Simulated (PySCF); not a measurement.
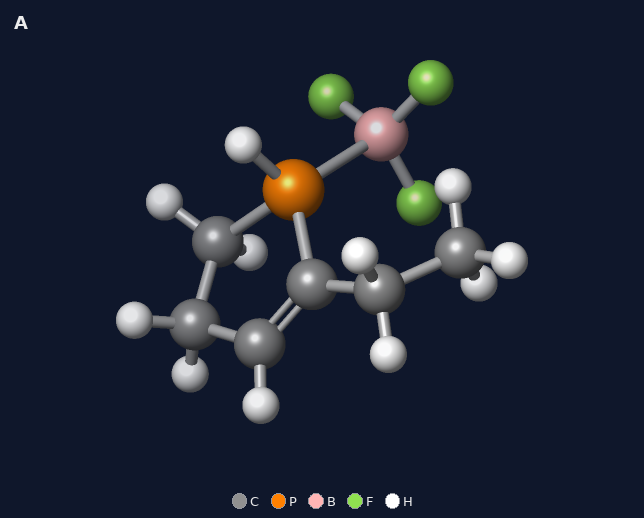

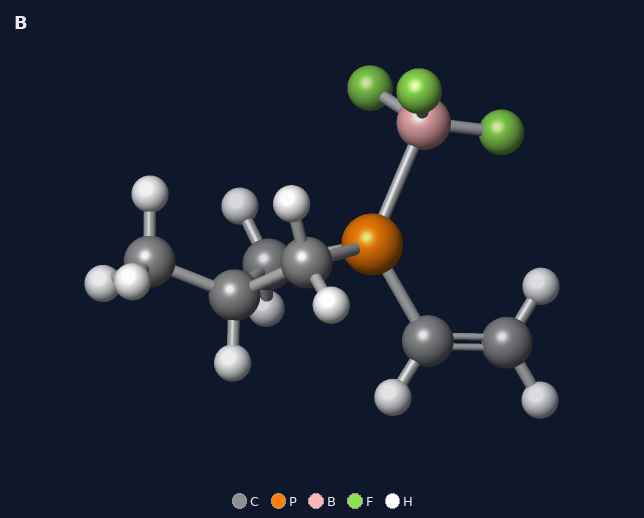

2 stationary structures of one formula. Geometries: GFN2-xTB. Electronic energies: PBE0/pcSseg-1 (PySCF 2.14.0), without zero-point energy. No frequency run is at hand to confirm each as a minimum. Each is one conformer, not always the lowest.

Are they conformers, stereoisomers or constitutional isomers?

Answer. They are constitutional isomers of C6H11BF3P: A `CCC1=CCC[P@@H+]1[B-](F)(F)F`, B `C=C[P@+]1([B-](F)(F)F)C[C@@H](C)C1`.

Which structure is the most stable?

Answer. A is lowest; B lies 15.6 kcal/mol above it.

The geometry is semi-empirical. Around B, P such bond lengths and angles can be off by a tenth of an ångström or more and by several degrees, and values that hang on the shape move with them.

Run times: of two timed runs behind this (PBE0/pcSseg-1 NMR shielding; inputs of 22 atoms), the shorter took 2.6 min of wall time and the longer 2.8 min, on one thread (processor not recorded).
